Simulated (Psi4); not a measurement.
# Field calculation of PbS

- system: PbS
- method: MP4/def2-SVPD, RHF, core potentials def2, in an applied electric field (Psi4 1.11)

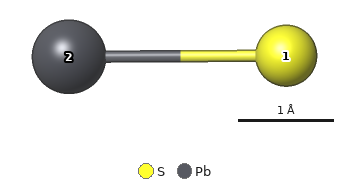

Figure 1. The structure as given in the input (ball-and-stick view, seen at a tilt; atoms are numbered from 1 in the order of the input). Sticks mark near contacts.

### The input (pbs.py)
```python
import psi4

psi4.set_memory('1600 MB')
psi4.set_num_threads(1)
psi4.core.set_output_file('output.dat', False)

with open('pbs.xyz') as f:
    atoms = ''.join(f.readlines()[2:])
geom = psi4.geometry('0 1\n' + atoms + 'symmetry c1\nno_reorient\nno_com')

psi4.set_options(dict(basis='def2-SVPD', scf_type='pk', num_frozen_docc=9, perturb_h=True, perturb_with='dipole', perturb_dipole=[0.01, 0.0, 0.0]))

energy_value = psi4.energy("mp4", molecule=geom)
print(f'mp4 energy: {energy_value:.10f} Eh')
```

### File pbs.xyz
```
2
PbS
S      0.000000     0.000000     0.000000
Pb     0.000000     0.000000     2.286863
```

Hardware: 1 thread of Intel Xeon @ 2.50GHz (Skylake/Cascade Lake), 16 GiB of memory available, shared host.

Launch command:
```bash
python pbs.py
```

### Log
```
=> Loading Basis Set <=

    Name: DEF2-SVPD
    Role: ORBITAL
    Keyword: BASIS

    !!!  WARNING: ECP capability is in beta. Please check occupations closely.  !!!

         ---------------------------------------------------------
                                   SCF
                              RHF Reference
                        1 Threads,   1525 MiB Core
         ---------------------------------------------------------

  ==> Geometry <==

    Molecular point group: c1
    Full point group: C_inf_v

    Geometry (in Angstrom), charge = 0, multiplicity = 1:

       Center              X                  Y                   Z               Mass
    ------------   -----------------  -----------------  -----------------  -----------------
         S            0.000000000000     0.000000000000     0.000000000000    31.972071174400
         PB           0.000000000000     0.000000000000     2.286863000000   207.976652500000

  Running in c1 symmetry.

  Rotational constants: A = ************  B =      0.01550  C =      0.01550 [cm^-1]
  Rotational constants: A = ************  B =    464.64613  C =    464.64613 [MHz]
  Nuclear repulsion =   81.452355543747046

  Charge       = 0
  Multiplicity = 1
  Electrons    = 38
  Nalpha       = 19
  Nbeta        = 19

  ==> Algorithm <==

  SCF Algorithm Type is PK.
  DIIS enabled.
  MOM disabled.
  Fractional occupation disabled.
  Guess Type is SAD.
  Energy threshold   = 1.00e-08
  Density threshold  = 1.00e-08
  Integral threshold = 1.00e-12

  ==> Primary Basis <==

  Basis Set: DEF2-SVPD
    Blend: DEF2-SVPD
    Number of shells: 23
    Number of basis functions: 59
    Number of Cartesian functions: 64
    Spherical Harmonics?: true
    Max angular momentum: 2

  Core potential: DEF2-SVPD
    Number of shells: 4
    Number of ECP primitives: 18
    Number of ECP core electrons: 60
    Max angular momentum: 3

  ==> Integral Setup <==

  Using in-core PK algorithm.
   Calculation information:
      Number of atoms:                   2
      Number of AO shells:              23
      Number of primitives:             46
      Number of atomic orbitals:        64
      Number of basis functions:        59

      Integral cutoff                 1.00e-12
      Number of threads:                 1

  Performing in-core PK
  Using 3134670 doubles for integral storage.
  We computed 37652 shell quartets total.
  Whereas there are 38226 unique shell quartets.

  ==> DiskJK: Disk-Based J/K Matrices <==

    J tasked:                  Yes
    K tasked:                  Yes
    wK tasked:                  No
    Memory [MiB]:             1144
    Schwarz Cutoff:          1E-12

  Perturbing V by 0.010000 mu(x).
  Minimum eigenvalue in the overlap matrix is 3.4597510323E-03.
  Reciprocal condition number of the overlap matrix is 7.6272859263E-04.
    Using symmetric orthogonalization.

  ==> Pre-Iterations <==

  SCF Guess: Superposition of Atomic Densities via on-the-fly atomic UHF (no occupation information).

   -------------------------
    Irrep   Nso     Nmo
   -------------------------
     A         59      59
   -------------------------
    Total      59      59
   -------------------------

  ==> Iterations <==

                        Total Energy        Delta E     RMS |[F,P]|

   @RHF iter SAD:  -587.74961219384249   -5.87750e+02   0.00000e+00
   @RHF iter   1:  -589.17647644750377   -1.42686e+00   6.53954e-03 DIIS/ADIIS
   @RHF iter   2:  -589.24520616925372   -6.87297e-02   3.91465e-03 DIIS/ADIIS
   @RHF iter   3:  -589.27931649259403   -3.41103e-02   9.17162e-04 DIIS/ADIIS
   @RHF iter   4:  -589.28139755919108   -2.08107e-03   1.53550e-04 DIIS/ADIIS
   @RHF iter   5:  -589.28149022111779   -9.26619e-05   2.81481e-05 DIIS
   @RHF iter   6:  -589.28149530975259   -5.08863e-06   7.09220e-06 DIIS
   @RHF iter   7:  -589.28149569332686   -3.83574e-07   3.13083e-06 DIIS
   @RHF iter   8:  -589.28149580042668   -1.07100e-07   1.11501e-06 DIIS
   @RHF iter   9:  -589.28149582068374   -2.02571e-08   3.34316e-07 DIIS
   @RHF iter  10:  -589.28149582240326   -1.71951e-09   1.30134e-07 DIIS
   @RHF iter  11:  -589.28149582270225   -2.98996e-10   7.44580e-08 DIIS
   @RHF iter  12:  -589.28149582283390   -1.31649e-10   2.02649e-08 DIIS
   @RHF iter  13:  -589.28149582284311   -9.20863e-12   4.84552e-09 DIIS
  Energy and wave function converged.

  ==> Post-Iterations <==

    Orbital Energies [Eh]
    ---------------------

    Doubly Occupied:

       1A    -91.887392     2A     -8.919197     3A     -6.606122
       4A     -6.604175     5A     -6.604153     6A     -6.216822
       7A     -3.902692     8A     -3.902657     9A     -3.894911
      10A     -1.129314    11A     -1.124395    12A     -1.124394
      13A     -1.116963    14A     -1.116917    15A     -0.869614
      16A     -0.590553    17A     -0.349803    18A     -0.338932
      19A     -0.338512

    Virtual:

      20A     -0.002096    21A      0.000715    22A      0.049471
      23A      0.081124    24A      0.119801    25A      0.124075
      26A      0.129475    27A      0.145464    28A      0.151265
      29A      0.176787    30A      0.179673    31A      0.212507
      32A      0.235946    33A      0.328787    34A      0.328797
      35A      0.373670    36A      0.379561    37A      0.383729
      38A      0.395157    39A      0.396104    40A      0.461277
      41A      0.563436    42A      0.563437    43A      0.590897
      44A      0.645242    45A      0.645430    46A      0.744283
      47A      0.848858    48A      1.120648    49A      1.120648
      50A      1.133891    51A      1.134009    52A      1.149769
      53A      1.149778    54A      1.192032    55A      1.479882
      56A     20.466414    57A     20.466450    58A     21.483696
      59A     56.875320

    Final Occupation by Irrep:
              A
    DOCC [    19 ]
    NA   [    19 ]
    NB   [    19 ]

  @RHF Final Energy:  -589.28149582284311

   => Energetics <=

    Nuclear Repulsion Energy =             81.4523555437470463
    One-Electron Energy =               -1048.1926647461011726
    Two-Electron Energy =                 377.4588133795111844
    Total Energy =                       -589.2814958228429987

Computation Completed

Properties will be evaluated at   0.000000,   0.000000,   0.000000 [a0]

Properties computed using the SCF density matrix

 Multipole Moments:

 ------------------------------------------------------------------------------------
     Multipole            Electronic (a.u.)      Nuclear  (a.u.)        Total (a.u.)
 ------------------------------------------------------------------------------------

 L = 1.  Multiply by 2.5417464519 to convert [e a0] to [Debye]
 Dipole X            :         -0.5225843            0.0000000           -0.5225843
 Dipole Y            :          0.0000001            0.0000000            0.0000001
 Dipole Z            :        -93.0492554           95.0739846            2.0247293
 Magnitude           :                                                    2.0910818

 ------------------------------------------------------------------------------------

	total time  =          1 seconds =       0.02 minutes
 MINTS: Wrapper to libmints.

   Calculation information:
      Number of threads:                 1
      Number of atoms:                   2
      Number of AO shells:              23
      Number of SO shells:              23
      Number of primitives:             46
      Number of atomic orbitals:        64
      Number of basis functions:        59

      Number of irreps:                  1
      Integral cutoff                 1.00e-12
      Number of functions per irrep: [  59 ]

 OEINTS: Overlap, kinetic, potential, dipole, and quadrupole integrals
         stored in file 35.

      Computing two-electron integrals...done
      Computed 343988 non-zero two-electron integrals.
        Stored in file 33.

        ==> Transform all two-electron integrals <==

	Presorting SO-basis two-electron integrals.
	Sorting File: SO Ints (nn|nn) nbuckets = 1
	Constructing frozen core operators
	Starting first half-transformation.
	Sorting half-transformed integrals.
	First half integral transformation complete.
	Starting second half-transformation.
	Two-electron integral transformation complete.

	total time  =          1 seconds =       0.02 minutes

        **********************************************************
        *                                                        *
        *                   CCSD Integral Sort                   *
        *                                                        *
        **********************************************************

        CC integral sort will use                     30.78 mb

        Number of (ab|cd) temporary files:                2
        Number of (ab|ci) temporary files:                3
        Starting temporary file number:                 270

        Initial sort........done.

        Sort (IJ|KL)........done.
        Sort (IJ|KA) 1/2....done.
        Sort (IJ|KA) 2/2....done.
        Sort (IA|JB)........done.
        Sort (IJ|AB)........done.
        Sort (IA|BC) 1/3....done.
        Sort (IA|BC) 2/3....done.
        Sort (IA|BC) 3/3....done.
        Sort (AB|CD) 1/2....done.
        Sort (AB|CD) 2/2....done.

	total time  =          0 seconds =       0.00 minutes

        *****************************************************
        *                                                   *
        *                        MP4                        *
        *                                                   *
        *****************************************************

  ==> Input parameters <==

        Freeze core orbitals?                 yes
        Use frozen natural orbitals?           no
        r_convergence:                  1.000e-07
        e_convergence:                  1.000e-06
        Number of DIIS vectors:                 8
        Number of frozen core orbitals:         9
        Number of active occupied orbitals:    10
        Number of active virtual orbitals:     40
        Number of frozen virtual orbitals:      0

  ==> Memory <==

        available memory =                           1525.88 mb
        minimum memory requirements for QCISD =         3.70 mb
        (T) algorithm:                                  2.79 mb (low-memory)
        memory requirements for QCISD(T) =              2.79 mb

  ==> Define tiling <==

        v(ab,cd) diagrams will be evaluated in   1 blocks.
        v(ab,ci) diagrams will be evaluated in   1 blocks over ov2.
        v(ab,ci) diagrams will be evaluated in   1 blocks over ov.

  Allocate cpu memory (     8.83 mb).....done.
  Initialize cpu memory..................done.

  ==> MP4(SDQ) <==

        1st-order doubles amplitudes...............done.
        MP2 energy.................................done.
        MP3 energy.................................done.
        2nd-order singles and doubles amplitudes...done.
        MP4(SD)....................................done.
        MP4(Q).....................................done.

        OS MP2 correlation energy:            -0.167019771049
        SS MP2 correlation energy:            -0.064979009525
        MP2 correlation energy:               -0.231998780574
      * MP2 total energy:                   -589.513494603417

        OS MP2.5 correlation energy:          -0.174094674281
        SS MP2.5 correlation energy:          -0.062732878945
        MP2.5 correlation energy:             -0.236827553226
      * MP2.5 total energy:                 -589.518323376069

        OS MP3 correlation energy:            -0.181169577512
        SS MP3 correlation energy:            -0.060486748365
        MP3 correlation energy:               -0.241656325877
      * MP3 total energy:                   -589.523152148721

        OS MP4(SDQ) correlation energy:       -0.186870989586
        SS MP4(SDQ) correlation energy:       -0.056233578470
        MP4(SDQ) correlation energy:          -0.247090424726
      * MP4(SDQ) total energy:              -589.528586247569

	total time  =          0 seconds =       0.00 minutes

        ==> Resort (ov|vv) integrals for low-memory (T) computation <==

        *******************************************************
        *                                                     *
        *                       MP4(T)                        *
        *                                                     *
        *******************************************************

        Using low-memory algorithm.

        num_threads:                      1
        available memory:        1525.88 mb
        memory requirements:        2.79 mb

        Number of abc combinations: 11480

        Computing (T) correction...

        % complete  total time
              10.0         1 s
              20.0         1 s
              30.0         1 s
              40.0         1 s
              50.0         1 s
              60.0         1 s
              70.0         1 s
              80.0         1 s
              90.0         1 s

        MP4(T) correlation energy:              -0.016265535109

        MP4(SDTQ) correlation energy:           -0.263355959835
      * MP4(SDTQ) total energy:               -589.544851782678

	total time  =          1 seconds =       0.02 minutes
```

### Standard output
```
mp4 energy: -589.5448517827 Eh
```

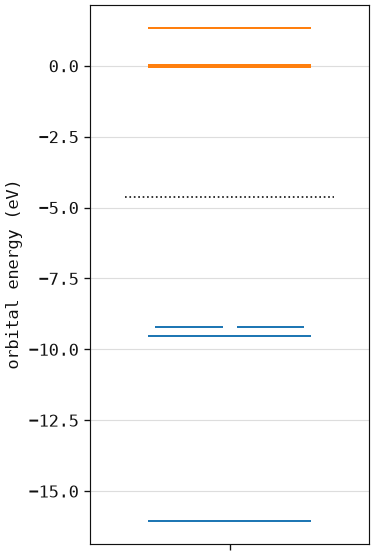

Figure 2. Orbital energies near the frontier (SCF reference); the dotted line parts filled from empty levels, and levels within 0.02 eV of each other stand side by side. Highest filled −9.21 eV, lowest empty −0.06 eV, 9.15 eV apart.

### Results in brief

| quantity | value |
| --- | --- |
| outcome | converged |
| total energy | −589.544852 hartree |
| SCF energy | −589.281496 hartree |
| MP2 energy | −589.513495 hartree |
| correlation energy | −0.263356 hartree |
| basis functions | 59 |
| HOMO of the SCF reference | −9.21 eV |
| LUMO of the SCF reference | −0.06 eV |
| wall time | 5.1 s |
| peak memory | 0.27 GiB |
